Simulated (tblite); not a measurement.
# Geometry relaxation, with input and output: C3H16Si4 (part 1 of 4)

C3H16Si4, computed with GFN2-xTB geometry optimisation, gas phase (tblite 0.8.0).

It belongs to a series of runs on one base structure; here: constitutional isomer.

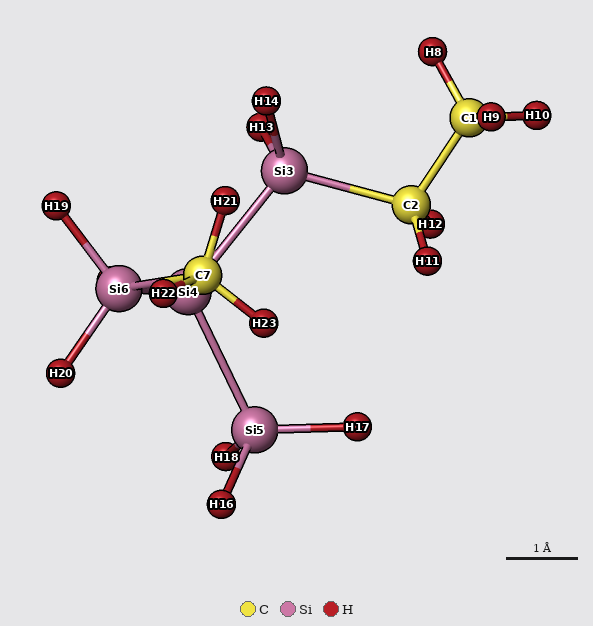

Fig. 1: The structure as given in the input (ball-and-stick view, seen at a tilt; atoms are numbered from 1 in the order of the input). Bond lengths as drawn: C–C 1.52 Å, C–H 1.10 to 1.13 Å, C–Si 1.85 to 1.87 Å, H–Si 1.45 to 1.49 Å and Si–Si 2.22 to 2.23 Å.

Input file
```
{"job": {"kind": "relax", "xc": "GFN2-xTB", "basis": "xTB"}, "charge": 0, "multiplicity": 1}
C     -3.070400     0.269400     1.364500
C     -2.156800     0.526900     0.176400
Si    -1.143300    -1.013400    -0.108300
Si     0.736300    -0.642400    -1.225600
Si     0.735500     1.294100    -2.315400
Si     2.549600    -0.901400     0.039400
C      2.498800     0.062200     1.622500
H     -3.287200    -0.797900     1.518200
H     -2.661100     0.696900     2.298900
H     -4.079400     0.760600     1.225900
H     -1.525500     1.402500     0.379100
H     -2.825500     0.679700    -0.692900
H     -1.965800    -1.956900    -0.894800
H     -0.814300    -1.669300     1.145400
H      0.819900    -1.693700    -2.258100
H      2.061600     1.922400    -2.335200
H     -0.235500     2.247600    -1.792800
H      0.371000     0.992100    -3.727500
H      2.632500    -2.326700     0.411600
H      3.725400    -0.574300    -0.772900
H      1.883900    -0.446100     2.404800
H      3.539400     0.073700     2.036000
H      2.206200     1.121000     1.510800
```

The first line tells a small driver script what to run in tblite; the rest is the geometry in Å.

Launched with:
```bash
OMP_NUM_THREADS=1 python <driver script> task.json out
```

The program's output
```
step      E/eV     max force
  0    -582.90337    1.848
  1    -583.09989    0.905
  2    -583.18574    0.556
  3    -583.23494    0.552
  4    -583.30524    0.531
  5    -583.34212    0.389
  6    -583.37138    0.345
  7    -583.39791    0.307
  8    -583.42616    0.336
  9    -583.45348    0.365
 10    -583.47429    0.280
 11    -583.48527    0.211
 12    -583.49138    0.197
 13    -583.49620    0.135
 14    -583.50013    0.156
 15    -583.50337    0.147
 16    -583.50613    0.126
 17    -583.50887    0.134
 18    -583.51177    0.127
 19    -583.51451    0.147
 20    -583.51665    0.106
 21    -583.51824    0.080
 22    -583.51989    0.094
 23    -583.52236    0.153
 24    -583.52599    0.213
 25    -583.53041    0.233
 26    -583.53501    0.171
 27    -583.53963    0.147
 28    -583.54431    0.181
 29    -583.55014    0.231
 30    -583.55596    0.185
 31    -583.56047    0.192
 32    -583.56399    0.150
 33    -583.56694    0.173
 34    -583.56604    0.302
 35    -583.57109    0.153
 36    -583.57247    0.083
 37    -583.57436    0.074
 38    -583.57536    0.113
 39    -583.57699    0.121
 40    -583.57842    0.086
 41    -583.58010    0.089
 42    -583.58182    0.098
 43    -583.58343    0.128
 44    -583.58460    0.108
 45    -583.58542    0.073
 46    -583.58611    0.058
 47    -583.58690    0.068
 48    -583.58746    0.063
 49    -583.58800    0.052
 50    -583.58845    0.053
 51    -583.58889    0.056
 52    -583.58926    0.049
 53    -583.58956    0.031
 54    -583.58978    0.030
 55    -583.58998    0.037
 56    -583.59020    0.034
 57    -583.59041    0.029
 58    -583.59061    0.034
 59    -583.59080    0.040
 60    -583.59103    0.042
 61    -583.59133    0.045
 62    -583.59167    0.037
 63    -583.59193    0.036
 64    -583.59210    0.027
 65    -583.59225    0.029
 66    -583.59241    0.030
 67    -583.59262    0.045
 68    -583.59287    0.054
 69    -583.59317    0.048
 70    -583.59351    0.036
 71    -583.59383    0.030
 72    -583.59409    0.040
 73    -583.59431    0.046
 74    -583.59456    0.035
 75    -583.59495    0.037
 76    -583.59551    0.047
 77    -583.59614    0.063
 78    -583.59678    0.069
 79    -583.59732    0.059
 80    -583.59777    0.050
 81    -583.59823    0.041
 82    -583.59885    0.055
 83    -583.59927    0.054
 84    -583.59964    0.045
 85    -583.60009    0.055
 86    -583.60060    0.047
 87    -583.60106    0.048
 88    -583.60135    0.046
 89    -583.60163    0.042
 90    -583.60190    0.041
 91    -583.60243    0.044
 92    -583.60283    0.044
 93    -583.60325    0.038
 94    -583.60348    0.034
 95    -583.60364    0.026
 96    -583.60379    0.024
 97    -583.60394    0.026
 98    -583.60406    0.026
 99    -583.60419    0.033
100    -583.60436    0.037
101    -583.60456    0.039
102    -583.60479    0.032
103    -583.60498    0.032
104    -583.60518    0.035
105    -583.60541    0.039
106    -583.60566    0.033
107    -583.60583    0.031
108    -583.60596    0.026
109    -583.60614    0.039
110    -583.60645    0.059
111    -583.60692    0.068
112    -583.60747    0.050
113    -583.60784    0.036
114    -583.60806    0.036
115    -583.60862    0.068
116    -583.60925    0.074
117    -583.60987    0.050
118    -583.61026    0.060
119    -583.61056    0.039
120    -583.61091    0.055
121    -583.61138    0.053
122    -583.61178    0.034
123    -583.61195    0.029
124    -583.61217    0.035
125    -583.61251    0.055
126    -583.61296    0.056
127    -583.61335    0.038
128    -583.61355    0.038
129    -583.61373    0.030
130    -583.61384    0.028
131    -583.61408    0.030
132    -583.61423    0.043
133    -583.61453    0.047
134    -583.61484    0.044
135    -583.61519    0.047
136    -583.61548    0.039
137    -583.61572    0.034
138    -583.61592    0.030
139    -583.61611    0.048
140    -583.61641    0.045
141    -583.61682    0.041
142    -583.61719    0.030
143    -583.61743    0.040
144    -583.61772    0.048
145    -583.61809    0.032
146    -583.61832    0.029
147    -583.61851    0.033
148    -583.61868    0.027
149    -583.61885    0.027
150    -583.61903    0.030
151    -583.61924    0.030
152    -583.61942    0.037
153    -583.61962    0.037
154    -583.61982    0.032
155    -583.61998    0.035
156    -583.62011    0.051
157    -583.62025    0.032
158    -583.62041    0.023
159    -583.62053    0.027
160    -583.62068    0.027
161    -583.62082    0.024
162    -583.62096    0.026
163    -583.62109    0.025
164    -583.62124    0.023
165    -583.62138    0.023
166    -583.62150    0.023
167    -583.62165    0.025
168    -583.62186    0.024
169    -583.62211    0.027
170    -583.62233    0.031
171    -583.62255    0.036
172    -583.62282    0.037
173    -583.62306    0.036
174    -583.62340    0.039
175    -583.62373    0.034
176    -583.62411    0.034
177    -583.62436    0.032
178    -583.62460    0.025
179    -583.62474    0.026
180    -583.62485    0.022
181    -583.62495    0.027
182    -583.62511    0.028
183    -583.62539    0.037
184    -583.62560    0.029
185    -583.62573    0.026
186    -583.62586    0.020
187    -583.62599    0.020
188    -583.62611    0.018
189    -583.62619    0.020
190    -583.62625    0.017
191    -583.62629    0.017
192    -583.62634    0.020
193    -583.62644    0.024
194    -583.62652    0.021
195    -583.62659    0.015
196    -583.62665    0.016
197    -583.62671    0.020
198    -583.62681    0.023
199    -583.62694    0.028
200    -583.62710    0.029
201    -583.62725    0.032
202    -583.62739    0.027
203    -583.62752    0.033
204    -583.62772    0.032
205    -583.62803    0.038
206    -583.62826    0.044
207    -583.62848    0.033
208    -583.62863    0.029
209    -583.62874    0.022
210    -583.62884    0.025
211    -583.62894    0.032
212    -583.62907    0.025
213    -583.62922    0.021
214    -583.62934    0.020
215    -583.62944    0.023
216    -583.62953    0.017
217    -583.62960    0.017
218    -583.62969    0.019
219    -583.62977    0.027
220    -583.62986    0.027
221    -583.62993    0.017
222    -583.62999    0.015
223    -583.63004    0.013
224    -583.63008    0.013
225    -583.63011    0.013
226    -583.63013    0.012
227    -583.63015    0.010
228    -583.63018    0.010
229    -583.63020    0.013
230    -583.63022    0.012
231    -583.63025    0.013
232    -583.63028    0.016
233    -583.63030    0.013
234    -583.63033    0.013
235    -583.63035    0.011
236    -583.63038    0.010
237    -583.63040    0.011
238    -583.63042    0.008
```

Trajectory as extended XYZ (Å, eV, eV/Å), 36 of the 239 frames kept, from step=0 to step=238
```
23
Properties=species:S:1:pos:R:3:forces:R:3 step=0 energy=-582.90337
C    -3.0704    0.2694    1.3645   -1.3880   0.6730   0.7500
C    -2.1568    0.5269    0.1764   -0.7290   0.1270   0.1310
Si   -1.1433   -1.0134   -0.1083   -0.6850  -1.0420  -0.1150
Si    0.7363   -0.6424   -1.2256    0.1600  -0.6850  -0.7750
Si    0.7355    1.2941   -2.3154    0.0360   0.9440  -1.3720
Si    2.5496   -0.9014    0.0394    0.8740  -0.9980  -0.1620
C     2.4988    0.0622    1.6225    0.7490   0.4560   1.6270
H    -3.2872   -0.7979    1.5182    0.1870   0.4080  -0.0250
H    -2.6611    0.6969    2.2989   -0.0990  -0.4210  -0.4450
H    -4.0794    0.7606    1.2259    0.9750  -0.3620   0.1190
H    -1.5255    1.4025    0.3791   -0.4240  -0.1060  -0.3440
H    -2.8255    0.6797   -0.6929    0.6900   0.3060   0.2610
H    -1.9658   -1.9569   -0.8948   -0.0990   0.0450   0.2660
H    -0.8143   -1.6693    1.1454   -0.1160  -0.1270   0.3640
H     0.8199   -1.6937   -2.2581    0.0140  -0.0270  -0.0030
H     2.0616    1.9224   -2.3352   -0.1150   0.1070  -0.0190
H    -0.2355    2.2476   -1.7928    0.0000   0.1790  -0.0350
H     0.3710    0.9921   -3.7275    0.0880   0.3280   0.3350
H     2.6325   -2.3267    0.4116    0.2190   0.0860   0.0390
H     3.7254   -0.5743   -0.7729    0.1940   0.0200   0.1640
H     1.8839   -0.4461    2.4048    0.3190   0.6370  -0.7200
H     3.5394    0.0737    2.0360   -0.8150   0.1020  -0.1710
H     2.2062    1.1210    1.5108   -0.0350  -0.6520   0.1300
23
Properties=species:S:1:pos:R:3:forces:R:3 step=7 energy=-583.39791
C    -3.1342    0.2978    1.3995   -0.0350  -0.0430   0.0070
C    -2.1998    0.4850    0.1995   -0.0960   0.1080   0.0470
Si   -1.1760   -1.0966   -0.1140   -0.1100  -0.0490  -0.0830
Si    0.7555   -0.6630   -1.2987   -0.0020  -0.1870   0.0060
Si    0.7385    1.3600   -2.4097    0.0100  -0.0600  -0.1630
Si    2.6171   -0.9670    0.0400    0.0880  -0.0500   0.0780
C     2.5654    0.0540    1.6507   -0.0590   0.0640   0.1420
H    -3.3174   -0.7671    1.5471   -0.2220   0.1110   0.0200
H    -2.6656    0.6672    2.3162   -0.1180  -0.0030  -0.1960
H    -4.0976    0.8012    1.2587    0.2850  -0.0610   0.0950
H    -1.5899    1.3748    0.3479    0.2290  -0.0520   0.1730
H    -2.7677    0.7333   -0.6976   -0.1830  -0.2230  -0.0340
H    -2.0668   -2.0207   -0.8544    0.0410   0.0670   0.2600
H    -0.8709   -1.6962    1.2048   -0.1250   0.0190  -0.1420
H     0.8311   -1.7506   -2.3173    0.0160   0.1590   0.0870
H     2.0674    1.9894   -2.3609   -0.1620   0.0430  -0.0990
H    -0.2266    2.3021   -1.8235    0.1060  -0.0090  -0.1320
H     0.3580    1.0866   -3.8056    0.0660   0.2680   0.1100
H     2.7239   -2.3836    0.4481    0.1590   0.1620  -0.0350
H     3.8182   -0.5777   -0.7224    0.0450  -0.0950   0.1700
H     1.8830   -0.3905    2.3745    0.1270  -0.1180  -0.0480
H     3.5515    0.1188    2.1168   -0.2250  -0.0170  -0.0790
H     2.1981    1.0699    1.5102    0.1660  -0.0340  -0.1840
23
Properties=species:S:1:pos:R:3:forces:R:3 step=14 energy=-583.50013
C    -3.1544    0.2975    1.4063   -0.0430   0.0210   0.0290
C    -2.2214    0.4644    0.2094    0.0200   0.0070  -0.0460
Si   -1.2038   -1.1083   -0.1252    0.0950  -0.1210  -0.0230
Si    0.7679   -0.6799   -1.2975   -0.0140   0.0060   0.0410
Si    0.7435    1.3522   -2.4485    0.0040  -0.0540   0.0390
Si    2.6557   -0.9837    0.0563   -0.0380  -0.0410  -0.1180
C     2.5709    0.0462    1.6508   -0.0130   0.0230   0.0300
H    -3.4087   -0.7486    1.5606   -0.0720  -0.0020  -0.0180
H    -2.6692    0.6570    2.3102    0.0030  -0.0460   0.0450
H    -4.0837    0.8492    1.2803    0.0260   0.0720  -0.0070
H    -1.5733    1.3245    0.3737    0.0320   0.0480   0.0190
H    -2.7936    0.6990   -0.6873   -0.0960   0.0000  -0.0230
H    -2.1298   -2.0561   -0.7664    0.0040   0.0040  -0.0010
H    -0.9353   -1.7077    1.1922    0.0460  -0.0190   0.0280
H     0.8474   -1.7455   -2.3362    0.0160   0.0910   0.0870
H     2.0351    2.0381   -2.4139    0.0810  -0.0070  -0.0310
H    -0.1946    2.3222   -1.8806   -0.0670   0.0010   0.0410
H     0.3656    1.2180   -3.8544    0.0100   0.0040  -0.0400
H     2.8318   -2.3846    0.4635    0.0320  -0.0110   0.0080
H     3.8930   -0.6091   -0.6422    0.0500   0.0130   0.0000
H     1.8882   -0.4038    2.3655   -0.0550   0.0350  -0.0130
H     3.5362    0.1291    2.1425    0.0080  -0.0470  -0.0550
H     2.2276    1.0568    1.4508   -0.0310   0.0250   0.0080
23
Properties=species:S:1:pos:R:3:forces:R:3 step=20 energy=-583.51665
C    -3.1614    0.3033    1.4084   -0.0070  -0.0020   0.0010
C    -2.2254    0.4527    0.2093    0.0020  -0.0140   0.0110
Si   -1.2020   -1.1290   -0.1166   -0.0310   0.0850   0.0550
Si    0.7676   -0.6637   -1.2753   -0.0030   0.0700   0.0000
Si    0.7477    1.3565   -2.4510    0.0030  -0.0110   0.0480
Si    2.6672   -0.9903    0.0436   -0.0060   0.0310   0.0100
C     2.5579    0.0448    1.6361   -0.0050   0.0070  -0.0050
H    -3.4632   -0.7324    1.5450   -0.0650  -0.0130  -0.0380
H    -2.6679    0.6246    2.3220    0.0240  -0.0290   0.0220
H    -4.0624    0.8991    1.2804    0.0020   0.0660   0.0490
H    -1.5739    1.3142    0.3718   -0.0320  -0.0180  -0.0350
H    -2.8213    0.6868   -0.6758    0.0780  -0.0400  -0.0130
H    -2.1385   -2.0678   -0.7531    0.0230  -0.0280  -0.0100
H    -0.9197   -1.7225    1.2030    0.0150  -0.0040  -0.0100
H     0.8610   -1.7137   -2.3115    0.0060  -0.0670  -0.0610
H     2.0499    2.0295   -2.4389    0.0080   0.0000   0.0240
H    -0.2084    2.3094   -1.8765    0.0160   0.0060   0.0150
H     0.3783    1.2436   -3.8621   -0.0140  -0.0410  -0.0180
H     2.8680   -2.3846    0.4652   -0.0030  -0.0090  -0.0110
H     3.9231   -0.6114   -0.6254   -0.0200   0.0110  -0.0120
H     1.8653   -0.3876    2.3521   -0.0030  -0.0410  -0.0210
H     3.5300    0.1052    2.1159   -0.0240   0.0200   0.0460
H     2.2234    1.0601    1.4433    0.0380   0.0210  -0.0460
23
Properties=species:S:1:pos:R:3:forces:R:3 step=27 energy=-583.53963
C    -3.1885    0.3162    1.4181    0.0940   0.0250  -0.1020
C    -2.2396    0.4370    0.2233    0.0510  -0.0420  -0.0490
Si   -1.1928   -1.1339   -0.0833    0.0180   0.0390   0.0190
Si    0.7596   -0.6471   -1.2679    0.0640  -0.0360   0.0170
Si    0.7554    1.3658   -2.4445   -0.0050  -0.0180   0.0350
Si    2.6742   -0.9853    0.0258    0.0610   0.0300   0.0470
C     2.5448    0.0518    1.6156    0.0410  -0.0420  -0.0340
H    -3.6083   -0.6889    1.4797    0.0010   0.1300  -0.0140
H    -2.6526    0.5222    2.3448   -0.0240  -0.1090  -0.0620
H    -4.0110    1.0282    1.3452    0.0410  -0.0170  -0.0020
H    -1.5962    1.3115    0.3526   -0.0580  -0.0360   0.0670
H    -2.8055    0.6269   -0.6929   -0.0860   0.0080   0.0990
H    -2.0985   -2.0911   -0.7368    0.0010  -0.0190   0.0080
H    -0.8778   -1.7441    1.2181   -0.0150   0.0190   0.0370
H     0.8751   -1.6993   -2.3014   -0.0410  -0.0540  -0.0570
H     2.0723    2.0160   -2.4373   -0.0750   0.0130   0.0240
H    -0.2075    2.3048   -1.8513    0.0800   0.0160  -0.0550
H     0.3844    1.2247   -3.8549   -0.0160   0.0140   0.0320
H     2.9008   -2.3774    0.4473   -0.0310   0.0140  -0.0180
H     3.9359   -0.5953   -0.6255   -0.0280   0.0170  -0.0400
H     1.8248   -0.3882    2.3011   -0.0360   0.1370  -0.0380
H     3.4958    0.0959    2.1362    0.0210  -0.0090   0.0150
H     2.2506    1.0765    1.3979   -0.0580  -0.0790   0.0700
23
Properties=species:S:1:pos:R:3:forces:R:3 step=34 energy=-583.56604
C    -3.2005    0.3243    1.4099    0.1540   0.0310  -0.1230
C    -2.2490    0.4150    0.2232    0.0280  -0.0490   0.0030
Si   -1.1696   -1.1383   -0.0436    0.0700  -0.0880  -0.1030
Si    0.7809   -0.6621   -1.2612   -0.0850  -0.2190  -0.0220
Si    0.7613    1.3475   -2.4204   -0.0060   0.1330  -0.0880
Si    2.7080   -0.9761    0.0129   -0.0020  -0.0040   0.0250
C     2.5382    0.0587    1.6005   -0.0180   0.0010  -0.0620
H    -3.7855   -0.5834    1.3825   -0.0960  -0.2340  -0.0500
H    -2.6472    0.3462    2.3381    0.1410  -0.0710   0.2100
H    -3.8844    1.1614    1.4152   -0.1850   0.2390  -0.0030
H    -1.6269    1.3033    0.3529    0.0040  -0.0120  -0.0540
H    -2.8354    0.5714   -0.6842    0.0220   0.0730  -0.0180
H    -2.0431   -2.1254   -0.7046    0.0170   0.0230   0.0510
H    -0.8439   -1.7455    1.2597   -0.0380   0.0770   0.0050
H     0.8601   -1.7149   -2.3188   -0.0350   0.0990   0.1220
H     2.0671    2.0171   -2.4171   -0.0060  -0.0220  -0.0020
H    -0.1701    2.3263   -1.8473   -0.0040  -0.0180   0.0010
H     0.3777    1.2092   -3.8292    0.0070   0.0100   0.0470
H     2.9227   -2.3744    0.4195    0.0260   0.0410  -0.0040
H     3.9491   -0.5585   -0.6609   -0.0190  -0.0090   0.0260
H     1.7574   -0.3409    2.2406    0.0050  -0.0190   0.0290
H     3.4596    0.0804    2.1741   -0.0240  -0.0050   0.0010
H     2.2687    1.0855    1.3681    0.0440   0.0220   0.0090
```

Time and hardware: the GFN2-xTB geometry optimisation behind this (23 atoms in its input) took 4.8 s (wall time) on one thread of Arm Neoverse N1, with a peak memory of 0.18 GiB. The host was shared with other jobs, which can slow a run.
